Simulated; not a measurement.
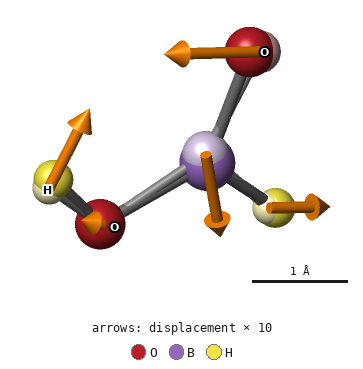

A relaxation of BH2O2 (multiplicity 2). The starting structure is drawn faded, the final one solid; orange arrows show the displacements, magnified 10 times. The two geometries are superimposed by the best rigid fit.

The picture is a ball-and-stick view, seen from a free direction.

The calculation used UKS PBE0-D4/def2-TZVP.

The input:
```yaml
crystal:
  periodic: [false, false, false]
  atoms:
    - {symbol: O, position_ang: [-0.280740, -1.406350, -0.388880]}
    - {symbol: B, position_ang: [-0.267820, -0.164770, -0.160640]}
    - {symbol: O, position_ang: [0.516320, 0.784250, 0.393210]}
    - {symbol: H, position_ang: [-1.313220, 0.334730, -0.583660]}
    - {symbol: H, position_ang: [1.345450, 0.452140, 0.739980]}
basis:
  gaussian: {orbitals: def2-TZVP}
magnetization: {spin_polarized: true, initial_magnetization: 1}
hamiltonian: {xc: pbe0, dispersion: d4}
relax: {f_tol: 0.005, max_steps: 200}
```

Run as
```bash
dft run in.yaml --threads 2 --pin off --events-out ev --progress --plain --max-ram 4352MiB
```

### What did the optimiser do to the structure, and how much energy did it gain?

Over 7 geometry steps the energy falls by 3.88 kcal/mol. The largest force component goes from 2.9 to 0.004 eV/Å. O1 moves most after the best rigid fit: 0.12 Å. By element the largest moves are O 0.12 Å, B 0.11 Å, H 0.10 Å. Among the contacts that change: O1–B2 1.262 → 1.333 Å, B2–H4 1.233 → 1.207 Å, B2–O3 1.350 → 1.357 Å. Bond angles that change, for instance: O1–B2–O3 140.5° → 126.5°, O3–B2–H4 110.4° → 120.8°, O1–B2–H4 109.1° → 112.8°.

Run time: the PBE0-D4/def2-TZVP relaxation behind this (5 atoms in its input) took 6 s on 2 threads of AMD EPYC 9B45. The host was shared, and the program was a development build.
